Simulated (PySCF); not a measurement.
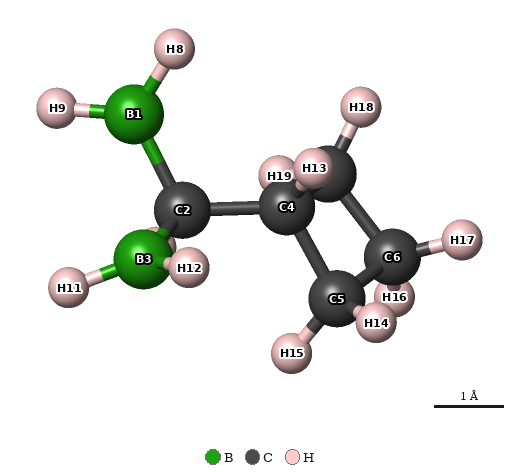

*The input geometry (ball-and-stick view, seen at a tilt; atoms are numbered from 1 in the order of the input).*

**Run report: C5H12B2, spin–spin coupling calculation**

C5H12B2, SMILES BC(B)C1CCC1, computed with B97-2/def2-SVPD indirect spin-spin coupling, non-relativistic, gas phase (PySCF 2.14.0).

The geometry comes from this level: GFN2-xTB. It belongs to a series of runs on one base structure; here: B97-2/def2-SVPD; conv 1e-07. Figures and captions count atoms from 1; the log counts them from 0 in places.

Input file
```
{"job": {"kind": "j", "xc": "B97-2", "basis": "def2-SVPD", "scf": {"conv": 1e-07}}, "charge": 0, "multiplicity": 1}
B     -1.797549     1.437065     0.678358
C     -1.130015     0.261480    -0.120953
B     -2.215380    -0.873342    -0.081598
C      0.251083    -0.154779     0.378126
C      1.014680    -1.196741    -0.464476
C      2.258121    -0.296084    -0.432412
C      1.402417     0.842885     0.140857
H     -1.449235     1.683199     1.767028
H     -2.654907     2.064603     0.190122
H     -1.052696     0.590056    -1.163929
H     -3.171283    -0.793002    -0.750389
H     -2.074762    -1.798581     0.619536
H      0.191897    -0.455567     1.424573
H      1.126135    -2.183167    -0.019007
H      0.598832    -1.310784    -1.464495
H      2.730097    -0.100206    -1.393441
H      3.016979    -0.647692     0.263641
H      1.795336     1.342453     1.023930
H      1.150445     1.597455    -0.602933
```

The first line tells a small driver script what to run in PySCF; the rest is the geometry in Å.

Hardware: 1 CPU thread, shared host.

Command:
```bash
OMP_NUM_THREADS=1 python <driver script> task.json out
```

Output
```
final grid: 142920 points
cycle   1  E = -247.0846664152  dE =  4.898e-01  |g| = 3.928e-01  |ddm| = 7.663e+00
cycle   2  E = -247.0720296231  dE =  1.264e-02  |g| = 4.618e-01  |ddm| = 2.021e+00
cycle   3  E = -247.1298760877  dE = -5.785e-02  |g| = 4.988e-02  |ddm| = 9.472e-01
cycle   4  E = -247.1304163935  dE = -5.403e-04  |g| = 2.179e-02  |ddm| = 2.450e-01
cycle   5  E = -247.1305318617  dE = -1.155e-04  |g| = 4.696e-03  |ddm| = 5.838e-02
cycle   6  E = -247.1305370236  dE = -5.162e-06  |g| = 1.015e-03  |ddm| = 1.424e-02
cycle   7  E = -247.1305373091  dE = -2.855e-07  |g| = 1.886e-04  |ddm| = 4.232e-03
cycle   8  E = -247.1305373191  dE = -1.003e-08  |g| = 5.543e-05  |ddm| = 8.049e-04
converged SCF energy = -247.1305373191

Indirect spin-spin couplings (Hz)
  i      j    bonds     total        FC       PSO       DSO        SD
  0 B    1 C    1     70.128    72.836    -2.850     0.202    -0.061
  0 B    2 B    2      6.287     5.295     0.516     0.014     0.462
  0 B    3 C    2     -2.841    -2.706    -0.111     0.025    -0.049
  0 B    4 C    3      9.559     9.611     0.019    -0.076     0.005
  0 B    5 C    4     -0.274    -0.253     0.050    -0.070    -0.000
  0 B    6 C    3      3.501     3.535    -0.044     0.017    -0.007
  0 B    7 H    1    172.955   173.752    -1.896     0.502     0.597
  0 B    8 H    1    169.575   170.318    -1.812     0.461     0.608
  0 B    9 H    2     -7.981    -7.332    -0.512    -0.179     0.042
  0 B   10 H    3     -0.365    -0.386     0.083    -0.079     0.018
  0 B   11 H    3     -0.013    -0.086     0.266    -0.212     0.019
  0 B   12 H    3      2.419     2.685    -0.277     0.032    -0.021
  0 B   13 H    4     -0.502    -0.393     0.222    -0.341     0.011
  1 C    2 B    1     69.804    72.504    -2.842     0.202    -0.061
  1 C    3 C    1     71.078    71.234    -0.420     0.264         -
  1 C    4 C    2     -1.740    -1.586    -0.176     0.022         -
  1 C    5 C    3      6.950     7.023    -0.022    -0.051         -
  1 C    6 C    2     -1.773    -1.616    -0.180     0.023         -
  1 C    7 H    2      0.626     1.258    -0.556    -0.076         -
  1 C    8 H    2      2.191     2.842    -0.555    -0.096         -
  1 C    9 H    1    134.064   131.710     1.309     1.046         -
  1 C   10 H    2      2.167     2.814    -0.552    -0.096         -
  1 C   11 H    2      0.553     1.184    -0.556    -0.074         -
  1 C   12 H    2     -3.635    -3.603    -0.010    -0.023         -
  1 C   13 H    3      2.053     2.164     0.113    -0.225         -
  1 C   14 H    3      7.206     7.091    -0.082     0.197         -
  1 C   15 H    4      0.611     0.675     0.147    -0.212         -
  1 C   17 H    3      2.023     2.131     0.115    -0.222         -
  1 C   18 H    3      7.367     7.245    -0.079     0.201         -
  2 B    3 C    2     -2.961    -2.831    -0.107     0.026    -0.048
  2 B    4 C    3      4.008     4.043    -0.046     0.020    -0.010
  2 B    5 C    4     -0.259    -0.239     0.048    -0.069     0.001
  2 B    6 C    3      9.467     9.519     0.023    -0.076     0.001
  2 B    7 H    3     -0.018    -0.092     0.266    -0.212     0.019
  2 B    8 H    3     -0.371    -0.391     0.081    -0.079     0.018
  2 B    9 H    2     -7.932    -7.290    -0.506    -0.178     0.042
  2 B   10 H    1    169.849   170.595    -1.816     0.462     0.608
  2 B   11 H    1    173.121   173.916    -1.897     0.504     0.598
  2 B   12 H    3      2.116     2.383    -0.256     0.011    -0.022
  2 B   17 H    4     -0.538    -0.431     0.228    -0.348     0.014
  3 C    4 C    1     61.360    60.387     0.727     0.247         -
  3 C    5 C    2    -14.538   -14.456    -0.135     0.053         -
  3 C    6 C    1     61.309    60.357     0.705     0.247         -
  3 C    7 H    3      6.925     6.886    -0.124     0.163         -
  3 C    8 H    3      7.087     7.209     0.110    -0.233         -
  3 C    9 H    2      1.231     1.162     0.024     0.046         -
  3 C   10 H    3      7.007     7.129     0.111    -0.233         -
  3 C   11 H    3      6.846     6.803    -0.122     0.165         -
  3 C   12 H    1    157.751   156.228     0.359     1.164         -
  3 C   13 H    2     -4.962    -5.107     0.265    -0.120         -
  3 C   14 H    2     -6.730    -6.996     0.322    -0.056         -
  3 C   15 H    3      8.088     8.315     0.183    -0.410         -
  3 C   16 H    3      0.898     1.012     0.093    -0.208         -
  3 C   17 H    2     -4.941    -5.083     0.265    -0.123         -
  3 C   18 H    2     -6.796    -7.064     0.322    -0.054         -
  4 C    5 C    1     60.392    59.368     0.814     0.211         -
  4 C    6 C    2    -14.464   -14.342    -0.163     0.041         -
  4 C    7 H    4     -0.200    -0.149     0.153    -0.203         -
  4 C    8 H    4      1.080     1.141     0.162    -0.223         -
  4 C    9 H    3      2.471     2.424    -0.048     0.094         -
  4 C   11 H    4      0.222     0.178    -0.065     0.109         -
  4 C   12 H    2     -6.056    -6.224     0.249    -0.081         -
  4 C   13 H    1    162.072   160.592     0.589     0.892         -
  4 C   14 H    1    155.432   153.858     0.627     0.947         -
  4 C   15 H    2     -5.334    -5.466     0.347    -0.214         -
  4 C   16 H    2     -6.239    -6.402     0.335    -0.172         -
  4 C   17 H    3      8.714     8.944     0.225    -0.455         -
  4 C   18 H    3      0.641     0.794     0.090    -0.243         -
  5 C    6 C    1     60.438    59.416     0.811     0.211         -
  5 C   12 H    3      0.906     1.002     0.119    -0.215         -
  5 C   13 H    2     -5.446    -5.589     0.365    -0.222         -
  5 C   14 H    2     -6.477    -6.662     0.346    -0.160         -
  5 C   15 H    1    162.315   160.834     0.637     0.844         -
  5 C   16 H    1    161.674   160.145     0.670     0.860         -
  5 C   17 H    2     -5.419    -5.562     0.367    -0.224         -
  5 C   18 H    2     -6.516    -6.702     0.344    -0.158         -
  6 C    9 H    3      2.873     2.822    -0.062     0.113         -
  6 C   10 H    4      1.076     1.136     0.162    -0.221         -
  6 C   11 H    4     -0.199    -0.147     0.155    -0.207         -
  6 C   12 H    2     -6.147    -6.314     0.249    -0.083         -
  6 C   13 H    3      8.617     8.848     0.224    -0.454         -
  6 C   14 H    3      0.647     0.800     0.092    -0.245         -
  6 C   15 H    2     -5.334    -5.465     0.345    -0.214         -
  6 C   16 H    2     -6.230    -6.394     0.336    -0.173         -
  6 C   17 H    1    162.314   160.834     0.588     0.891         -
  6 C   18 H    1    155.311   153.738     0.626     0.947         -
  7 H    8 H    2      0.949     1.914     1.062    -2.027         -
  7 H    9 H    3      0.779     1.555     1.031    -1.807         -
  7 H   10 H    4     -0.368    -0.035     0.660    -0.994         -
  7 H   11 H    4      0.174     0.267     0.350    -0.443         -
  7 H   12 H    4      0.406     0.097    -0.781     1.090         -
  7 H   13 H    5     -0.197    -0.013     0.582    -0.767         -
  7 H   14 H    5     -0.238     0.014     0.732    -0.983         -
  7 H   15 H    6     -0.167     0.044     0.650    -0.861         -
  7 H   17 H    5      0.309     0.139    -0.444     0.614         -
  8 H    9 H    3      2.164     2.187    -0.039     0.016         -
  8 H   10 H    4      0.938     0.824    -0.106     0.220         -
  8 H   11 H    4     -0.370    -0.036     0.660    -0.994         -
  8 H   12 H    4     -0.546    -0.109     0.653    -1.091         -
  8 H   13 H    5     -0.329    -0.049     0.714    -0.993         -
  8 H   14 H    5     -0.218    -0.062     0.464    -0.621         -
  8 H   16 H    6     -0.237     0.012     0.660    -0.909         -
  8 H   17 H    5     -0.220    -0.012     0.411    -0.619         -
  9 H   10 H    3      2.198     2.219    -0.040     0.018         -
  9 H   11 H    3      0.796     1.570     1.029    -1.802         -
  9 H   12 H    3      5.093     5.854     1.837    -2.598         -
  9 H   13 H    4     -0.286     0.073     0.938    -1.298         -
  9 H   14 H    4      0.492     0.002    -1.186     1.676         -
  9 H   17 H    4     -0.295     0.050     0.905    -1.250         -
  9 H   18 H    4      0.520    -0.009    -1.290     1.820         -
 10 H   11 H    2      0.986     1.953     1.059    -2.026         -
 10 H   12 H    4     -0.590    -0.151     0.668    -1.107         -
 10 H   13 H    5     -0.215    -0.000     0.423    -0.637         -
 10 H   16 H    6     -0.239     0.012     0.664    -0.915         -
 10 H   17 H    5     -0.323    -0.042     0.718    -0.998         -
 10 H   18 H    5     -0.208    -0.057     0.451    -0.601         -
 11 H   12 H    4      0.369     0.086    -0.717     1.001         -
 11 H   13 H    5      0.369     0.185    -0.483     0.667         -
 11 H   15 H    6     -0.167     0.040     0.642    -0.849         -
 11 H   17 H    5     -0.209    -0.015     0.609    -0.804         -
 11 H   18 H    5     -0.244     0.007     0.730    -0.981         -
 12 H   13 H    3      6.504     6.332    -0.140     0.312         -
 12 H   14 H    3      5.249     5.942     1.688    -2.380         -
 12 H   15 H    4     -1.586    -0.918     1.547    -2.214         -
 12 H   16 H    4     -0.186    -0.093     0.145    -0.238         -
 12 H   17 H    3      6.481     6.315    -0.129     0.295         -
 12 H   18 H    3      5.313     6.007     1.692    -2.386         -
 13 H   14 H    2    -11.549   -11.179     1.818    -2.187         -
 13 H   15 H    3      1.589     2.157     1.407    -1.975         -
 13 H   16 H    3      6.845     6.750     0.061     0.035         -
 13 H   17 H    4      0.968     1.438     1.141    -1.612         -
 13 H   18 H    4     -1.481    -0.792     1.582    -2.271         -
 14 H   15 H    3      7.036     6.926     0.012     0.099         -
 14 H   16 H    3      5.789     6.510     1.749    -2.470         -
 14 H   17 H    4     -1.469    -0.780     1.581    -2.270         -
 14 H   18 H    4     -0.241    -0.126     0.214    -0.330         -
 15 H   16 H    2    -11.589   -11.152     1.966    -2.402         -
 15 H   17 H    3      1.570     2.137     1.405    -1.972         -
 15 H   18 H    3      7.070     6.958     0.008     0.104         -
 16 H   17 H    3      6.813     6.722     0.069     0.022         -
 16 H   18 H    3      5.841     6.563     1.752    -2.474         -
 17 H   18 H    2    -11.589   -11.219     1.817    -2.187         -
```

Results in brief

| quantity | value |
| --- | --- |
| outcome | converged |
| total energy | −247.130537 hartree |
| HOMO | −7.84 eV |
| LUMO | −2.24 eV |
| dipole moment | 0.68 D |
| wall time | 54 s |
| peak memory | 1.1 GiB |

Remarks

Settings chosen away from the usual ones: B97-2/def2-SVPD; conv 1e-07.

Hardware: one thread of Arm Neoverse V1. The machine was shared with other jobs.
